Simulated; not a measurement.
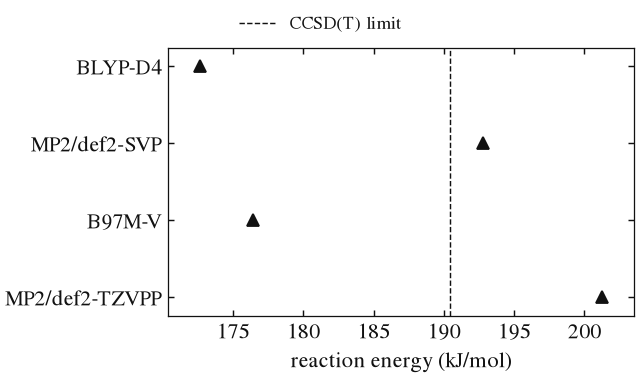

Electronic reaction energy of GaNH₄O ([NH2][GaH][OH]) + CH₄Zn ([CH3][ZnH]) → GaNH₄ ([NH2][GaH2]) + CH₄OZn (O[CH2][ZnH]) (SMILES in brackets) at several levels (functionals in def2-TZVPP unless a basis is named), isolated molecules at PBE0-D4 triple-zeta geometries, minima by their frequencies, no zero-point or thermal terms. The line is frozen-core CCSD(T) at the basis limit (MP2 extrapolated from triple and quadruple zeta, plus CCSD(T) less MP2 in a smaller set). Choice of cores on heavy atoms: Zn/Cu 3s3p. The distance of MP2/def2-SVP and MP2/def2-TZVPP to the limit includes basis error.

**Which level comes closest to the line (CCSD(T) limit), and which misses most?**

Closest MP2/def2-SVP (192.8 kJ/mol), against 190.4 kJ/mol; farthest BLYP-D4 (172.7 kJ/mol).

**What range do the values span, the line included?**

From 172.7 kJ/mol (BLYP-D4) to 201.3 kJ/mol (MP2/def2-TZVPP).

Known limits of this run: no scalar relativity up to krypton; outer-core shells are correlated without core-valence functions, which makes the correlated values less sure.
